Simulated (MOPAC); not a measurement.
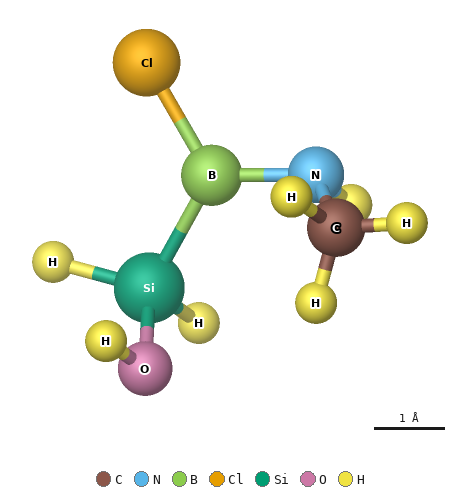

The input geometry (ball-and-stick view, seen at a tilt).

# Run report: CH7BClNOSi, energy and gradient calculation

The run: energy and gradient calculation of CH7BClNOSi, SMILES CNB(Cl)[SiH2]O. Method and program: PM7, closed shell, dispersion built in (MOPAC 23.2.5).

The geometry: force field.

## Input file (job.mop)
```
PM7 1SCF DISP GRADIENTS BONDS AUX(PRECISION=9) THREADS=1
CH7BClNOSi, PM7

C -1.190300 1 -1.334800 1 0.465500 1
N 0.035900 1 -1.054600 1 1.122100 1
B 0.474700 1 0.390900 1 0.891100 1
Cl 0.768900 1 1.517700 1 2.353800 1
Si 1.110900 1 0.997900 1 -0.861600 1
O -0.201500 1 1.015800 1 -1.954000 1
H -1.108800 1 -1.207000 1 -0.646900 1
H -1.548000 1 -2.299900 1 0.685000 1
H -2.008700 1 -0.560400 1 0.858200 1
H 0.758300 1 -1.685200 1 0.725100 1
H 1.627900 1 2.372200 1 -0.701400 1
H 2.189500 1 0.121200 1 -1.316300 1
H -0.888400 1 1.691500 1 -1.605800 1
```

Hardware: 1 thread of Arm Neoverse N1, 98 GiB of memory available, shared host.

Command:
```bash
mopac job.mop
```

## Log
```
MOPAC v23.2.5
PM7 CALCULATION RESULTS

 *  PM7        - The PM7 Hamiltonian to be used
 *  1SCF       - DO 1 SCF AND THEN STOP
 *  THREADS=1  - MULTI-THREADING NOT USED
 *  AUX        - OUTPUT AUXILIARY INFORMATION
 *  GRADIENTS  - ALL GRADIENTS TO BE PRINTED
 *  DISP       - PRINT DISPERSION AND HYDROGEN BOND ENERGIES
 *  BONDS      - FINAL BOND-ORDER MATRIX TO BE PRINTED
PM7 1SCF DISP GRADIENTS BONDS AUX(PRECISION=9) THREADS=1
 CH7BClNOSi, PM7

   ATOM   CHEMICAL          X               Y               Z
  NUMBER   SYMBOL      (ANGSTROMS)     (ANGSTROMS)     (ANGSTROMS)

     1       C         -1.19030000  *  -1.33480000  *   0.46550000  *
     2       N          0.03590000  *  -1.05460000  *   1.12210000  *
     3       B          0.47470000  *   0.39090000  *   0.89110000  *
     4      Cl          0.76890000  *   1.51770000  *   2.35380000  *
     5      Si          1.11090000  *   0.99790000  *  -0.86160000  *
     6       O         -0.20150000  *   1.01580000  *  -1.95400000  *
     7       H         -1.10880000  *  -1.20700000  *  -0.64690000  *
     8       H         -1.54800000  *  -2.29990000  *   0.68500000  *
     9       H         -2.00870000  *  -0.56040000  *   0.85820000  *
    10       H          0.75830000  *  -1.68520000  *   0.72510000  *
    11       H          1.62790000  *   2.37220000  *  -0.70140000  *
    12       H          2.18950000  *   0.12120000  *  -1.31630000  *
    13       H         -0.88840000  *   1.69150000  *  -1.60580000  *

          CARTESIAN COORDINATES

    NO.       ATOM           X           Y           Z

     1         C         -1.1903     -1.3348      0.4655
     2         N          0.0359     -1.0546      1.1221
     3         B          0.4747      0.3909      0.8911
     4        Cl          0.7689      1.5177      2.3538
     5        Si          1.1109      0.9979     -0.8616
     6         O         -0.2015      1.0158     -1.9540
     7         H         -1.1088     -1.2070     -0.6469
     8         H         -1.5480     -2.2999      0.6850
     9         H         -2.0087     -0.5604      0.8582
    10         H          0.7583     -1.6852      0.7251
    11         H          1.6279      2.3722     -0.7014
    12         H          2.1895      0.1212     -1.3163
    13         H         -0.8884      1.6915     -1.6058

           Empirical Formula: C H7 N O B Cl Si  =    13 atoms

      MOLECULAR POINT GROUP   :   C1

      RHF CALCULATION, NO. OF DOUBLY OCCUPIED LEVELS = 18

 -------------------------------------------------------------------------------
 PM7 1SCF DISP GRADIENTS BONDS AUX(PRECISION=9) THREADS=1
 CH7BClNOSi, PM7

     1SCF WAS SPECIFIED, SO BFGS WAS NOT USED
     SCF FIELD WAS ACHIEVED

                              PM7 CALCULATION

          FINAL HEAT OF FORMATION =        -89.11632 KCAL/MOL =    -372.86269 KJ/MOL

          TOTAL ENERGY            =     -25948.33072 KCAL/MOL = ELECTRONIC ENERGY + CORE-CORE REPULSION
          ENERGY OF ATOMS         =      25860.34802 KCAL/MOL
                              SUM =        -87.98270 KCAL/MOL
          DISPERSION ENERGY       =         -1.15331 KCAL/MOL
          MM CORR. FOR Si-O-H     =          0.01969 KCAL/MOL
                              SUM =        -89.11632 KCAL/MOL = FINAL HEAT OF FORMATION

          TOTAL ENERGY            =      -1125.22612 EV
          ELECTRONIC ENERGY       =      -3843.95328 EV
          CORE-CORE REPULSION     =       2718.72716 EV
          COSMO AREA              =        154.54 SQUARE ANGSTROMS
          COSMO VOLUME            =        153.91 CUBIC ANGSTROMS

          GRADIENT NORM           =        170.47331          =       47.28079 PER ATOM
          IONIZATION POTENTIAL    =          9.137023 EV
          HOMO LUMO ENERGIES (EV) =         -9.137 -1.578
          NO. OF FILLED LEVELS    =         18
          MOLECULAR WEIGHT        =        123.4209         POINT GROUP:  C1

          MOLECULAR DIMENSIONS (Angstroms)

            Atom       Atom       Distance
            H    11    H     8     5.81695
           Cl     4    O     6     4.44319
            H    13    H    12     3.35969

          SCF CALCULATIONS        =          1

          WALL-CLOCK TIME         =      0.023 SECONDS
          COMPUTATION TIME        =      0.022 SECONDS

          LARGEST ATOMIC GRADIENTS

          Atom     Label                     Cartesian Gradients           Cartesian Coordinates       |Gradient|
                                           X          Y          Z        X          Y          Z

             1       C                  62.720    -53.806     20.069   -1.19030   -1.33480    0.46550     85.038
             2       N                 -62.145    -36.772     -9.023    0.03590   -1.05460    1.12210     72.771
             3       B                  -5.398      4.308    -62.602    0.47470    0.39090    0.89110     62.981
             4      Cl                  13.153     37.078     44.905    0.76890    1.51770    2.35380     59.702
             6       O                 -22.926    -14.107    -45.039   -0.20150    1.01580   -1.95400     52.470
             5      Si                  15.505    -25.481     41.579    1.11090    0.99790   -0.86160     51.171
             9       H                 -21.664     30.091     14.834   -2.00870   -0.56040    0.85820     39.936
             8       H                  11.446     27.351     -6.312   -1.54800   -2.29990    0.68500     30.313
            13       H                  -7.954     14.108     16.356   -0.88840    1.69150   -1.60580     23.018
            10       H                  -3.030      4.904    -15.460    0.75830   -1.68520    0.72510     16.500

       FINAL  POINT  AND  DERIVATIVES

   PARAMETER     ATOM    TYPE            VALUE        GRADIENT
      1          1  C    CARTESIAN X    -1.190300     62.719571  KCAL/ANGSTROM
      2          1  C    CARTESIAN Y    -1.334800    -53.805658  KCAL/ANGSTROM
      3          1  C    CARTESIAN Z     0.465500     20.068504  KCAL/ANGSTROM
      4          2  N    CARTESIAN X     0.035900    -62.145029  KCAL/ANGSTROM
      5          2  N    CARTESIAN Y    -1.054600    -36.771963  KCAL/ANGSTROM
      6          2  N    CARTESIAN Z     1.122100     -9.022963  KCAL/ANGSTROM
      7          3  B    CARTESIAN X     0.474700     -5.397664  KCAL/ANGSTROM
      8          3  B    CARTESIAN Y     0.390900      4.307870  KCAL/ANGSTROM
      9          3  B    CARTESIAN Z     0.891100    -62.601550  KCAL/ANGSTROM
     10          4 Cl    CARTESIAN X     0.768900     13.152804  KCAL/ANGSTROM
     11          4 Cl    CARTESIAN Y     1.517700     37.078214  KCAL/ANGSTROM
     12          4 Cl    CARTESIAN Z     2.353800     44.905438  KCAL/ANGSTROM
     13          5 Si    CARTESIAN X     1.110900     15.505374  KCAL/ANGSTROM
     14          5 Si    CARTESIAN Y     0.997900    -25.480616  KCAL/ANGSTROM
     15          5 Si    CARTESIAN Z    -0.861600     41.578993  KCAL/ANGSTROM
     16          6  O    CARTESIAN X    -0.201500    -22.926088  KCAL/ANGSTROM
     17          6  O    CARTESIAN Y     1.015800    -14.106525  KCAL/ANGSTROM
     18          6  O    CARTESIAN Z    -1.954000    -45.038795  KCAL/ANGSTROM
     19          7  H    CARTESIAN X    -1.108800     12.994253  KCAL/ANGSTROM
     20          7  H    CARTESIAN Y    -1.207000      6.473766  KCAL/ANGSTROM
     21          7  H    CARTESIAN Z    -0.646900     -3.087585  KCAL/ANGSTROM
     22          8  H    CARTESIAN X    -1.548000     11.445635  KCAL/ANGSTROM
     23          8  H    CARTESIAN Y    -2.299900     27.350561  KCAL/ANGSTROM
     24          8  H    CARTESIAN Z     0.685000     -6.312286  KCAL/ANGSTROM
     25          9  H    CARTESIAN X    -2.008700    -21.663797  KCAL/ANGSTROM
     26          9  H    CARTESIAN Y    -0.560400     30.091318  KCAL/ANGSTROM
     27          9  H    CARTESIAN Z     0.858200     14.834132  KCAL/ANGSTROM
     28         10  H    CARTESIAN X     0.758300     -3.029947  KCAL/ANGSTROM
     29         10  H    CARTESIAN Y    -1.685200      4.903622  KCAL/ANGSTROM
     30         10  H    CARTESIAN Z     0.725100    -15.460250  KCAL/ANGSTROM
     31         11  H    CARTESIAN X     1.627900      1.498640  KCAL/ANGSTROM
     32         11  H    CARTESIAN Y     2.372200      7.049873  KCAL/ANGSTROM
     33         11  H    CARTESIAN Z    -0.701400      2.657179  KCAL/ANGSTROM
     34         12  H    CARTESIAN X     2.189500      5.800620  KCAL/ANGSTROM
     35         12  H    CARTESIAN Y     0.121200     -1.198663  KCAL/ANGSTROM
     36         12  H    CARTESIAN Z    -1.316300      1.122782  KCAL/ANGSTROM
     37         13  H    CARTESIAN X    -0.888400     -7.954373  KCAL/ANGSTROM
     38         13  H    CARTESIAN Y     1.691500     14.108199  KCAL/ANGSTROM
     39         13  H    CARTESIAN Z    -1.605800     16.356405  KCAL/ANGSTROM

   ATOM   CHEMICAL          X               Y               Z
  NUMBER   SYMBOL      (ANGSTROMS)     (ANGSTROMS)     (ANGSTROMS)

     1       C         -1.19030000  *  -1.33480000  *   0.46550000  *
     2       N          0.03590000  *  -1.05460000  *   1.12210000  *
     3       B          0.47470000  *   0.39090000  *   0.89110000  *
     4      Cl          0.76890000  *   1.51770000  *   2.35380000  *
     5      Si          1.11090000  *   0.99790000  *  -0.86160000  *
     6       O         -0.20150000  *   1.01580000  *  -1.95400000  *
     7       H         -1.10880000  *  -1.20700000  *  -0.64690000  *
     8       H         -1.54800000  *  -2.29990000  *   0.68500000  *
     9       H         -2.00870000  *  -0.56040000  *   0.85820000  *
    10       H          0.75830000  *  -1.68520000  *   0.72510000  *
    11       H          1.62790000  *   2.37220000  *  -0.70140000  *
    12       H          2.18950000  *   0.12120000  *  -1.31630000  *
    13       H         -0.88840000  *   1.69150000  *  -1.60580000  *

                             CARTESIAN COORDINATES

   1    C       -1.190300000    -1.334800000     0.465500000
   2    N        0.035900000    -1.054600000     1.122100000
   3    B        0.474700000     0.390900000     0.891100000
   4   Cl        0.768900000     1.517700000     2.353800000
   5   Si        1.110900000     0.997900000    -0.861600000
   6    O       -0.201500000     1.015800000    -1.954000000
   7    H       -1.108800000    -1.207000000    -0.646900000
   8    H       -1.548000000    -2.299900000     0.685000000
   9    H       -2.008700000    -0.560400000     0.858200000
  10    H        0.758300000    -1.685200000     0.725100000
  11    H        1.627900000     2.372200000    -0.701400000
  12    H        2.189500000     0.121200000    -1.316300000
  13    H       -0.888400000     1.691500000    -1.605800000

           Empirical Formula: C H7 N O B Cl Si  =    13 atoms

      MOLECULAR POINT GROUP   :   C1

                  EIGENVALUES
 -35.56031 -29.06312 -25.10400 -23.55917 -18.20507 -17.30368 -16.81911 -15.77348
 -14.99345 -13.80080 -13.66972 -13.32295 -12.61848 -12.15595 -11.73228 -11.36299
 -10.89855  -9.13702  -1.57777  -0.03015   0.51504   0.97045   2.22199   2.52070
   4.41956   4.49826   4.53497   5.23585   5.98571   6.21372   7.15495  21.21726
  21.52137  22.07506  22.27585  23.13967  70.67443  70.69838  70.99057  71.26619
  71.30469

              NET ATOMIC CHARGES AND DIPOLE CONTRIBUTIONS

  ATOM NO.   TYPE          CHARGE      No. of ELECS.   s-Pop       p-Pop       d-Pop
    1          C          -0.274439        4.2744     1.05545     3.21899
    2          N          -0.568803        5.5688     1.65263     3.91617
    3          B           0.385134        2.6149     0.78110     1.83377
    4         Cl          -0.236923        7.2369     1.98990     5.24407     0.00296
    5         Si           0.163228        3.8368     0.88998     2.75447     0.19232
    6          O          -0.660168        6.6602     1.80353     4.85664
    7          H           0.135307        0.8647     0.86469
    8          H           0.150175        0.8498     0.84982
    9          H           0.155858        0.8441     0.84414
   10          H           0.265554        0.7344     0.73445
   11          H           0.062734        0.9373     0.93727
   12          H           0.066426        0.9336     0.93357
   13          H           0.355915        0.6441     0.64408
 DIPOLE           X         Y         Z       TOTAL
 POINT-CHG.     0.281    -0.169    -0.924     0.981
 HYBRID        -1.031    -0.342    -0.694     1.289
 SUM           -0.750    -0.511    -1.619     1.856

          ATOMIC ORBITAL ELECTRON POPULATIONS

     Atom    s        px        py        pz      x^2-y^2     xz        z^2       yz        xy
    1  C   1.05545   0.96272   1.16477   1.09150
    2  N   1.65263   1.12393   1.20433   1.58791
    3  B   0.78110   0.25837   0.73038   0.84501
    4 Cl   1.98990   1.89176   1.73978   1.61253   0.00056   0.00021   0.00085   0.00100   0.00033
    5 Si   0.88998   0.81523   1.08693   0.85231   0.02997   0.04774   0.04674   0.02228   0.04558
    6  O   1.80353   1.52704   1.68848   1.64111
    7  H   0.86469
    8  H   0.84982
    9  H   0.84414
   10  H   0.73445
   11  H   0.93727
   12  H   0.93357
   13  H   0.64408

          BONDING CONTRIBUTION OF EACH M.O.

  1.3682  1.0882  0.1839  1.8841  1.8710  1.9163  1.5909  1.8802  1.7664  1.6472
  1.3175  1.1583  1.7155  1.5873  0.9031  0.3894  0.4561  1.0288 -0.6270 -1.8903
 -1.9225 -1.5796 -1.8929 -1.8649 -1.7940 -1.9039 -1.8511 -1.9831 -1.8636 -1.9357
 -1.8357 -0.0590 -0.0800 -0.1771 -0.2011 -0.2811 -0.0031 -0.0012 -0.0045 -0.0002
 -0.0006

            (VALENCIES)   BOND ORDERS

     1  C     (3.903)     7  H 0.965     8  H 0.963     9  H 0.963     2  N 0.962     3  B 0.034

     2  N     (2.953)     3  B 1.019     1  C 0.962    10  H 0.887     4 Cl 0.035     5 Si 0.031     7  H 0.011

     3  B     (3.129)     4 Cl 1.030     2  N 1.019     5 Si 0.978     1  C 0.034     6  O 0.027    10  H 0.022
                          8  H 0.012

     4 Cl     (1.106)     3  B 1.030     2  N 0.035     5 Si 0.019

     5 Si     (4.025)     6  O 1.012     3  B 0.978    11  H 0.976    12  H 0.976     2  N 0.031    13  H 0.025
                          4 Cl 0.019

     6  O     (1.907)     5 Si 1.012    13  H 0.843     3  B 0.027    11  H 0.014

     7  H     (0.982)     1  C 0.965     2  N 0.011

     8  H     (0.977)     1  C 0.963     3  B 0.012

     9  H     (0.976)     1  C 0.963

    10  H     (0.929)     2  N 0.887     3  B 0.022

    11  H     (0.996)     5 Si 0.976     6  O 0.014

    12  H     (0.996)     5 Si 0.976

    13  H     (0.873)     6  O 0.843     5 Si 0.025

 *                    *
 * JOB ENDED NORMALLY *
 *                    *

 TOTAL JOB TIME:             0.04 SECONDS

 == MOPAC DONE ==
```

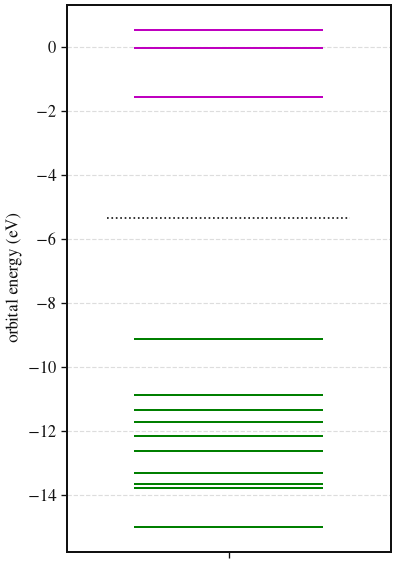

Orbital energies near the frontier; the dotted line parts filled from empty levels, and levels within 0.02 eV of each other stand side by side. Highest filled −9.14 eV, lowest empty −1.58 eV, 7.56 eV apart.

## Summary

```tsv
quantity	value
outcome	converged
total energy	−41.351297 hartree
dispersion energy	−0.001838 hartree
heat of formation	−89.12 kcal/mol
basis functions	41
largest force	3.688 eV/Å
HOMO	−9.14 eV
LUMO	−1.58 eV
dipole moment	1.86 D
peak memory	0.073 GiB
```

## Remarks

MOPAC's energies along a path are heats of formation.
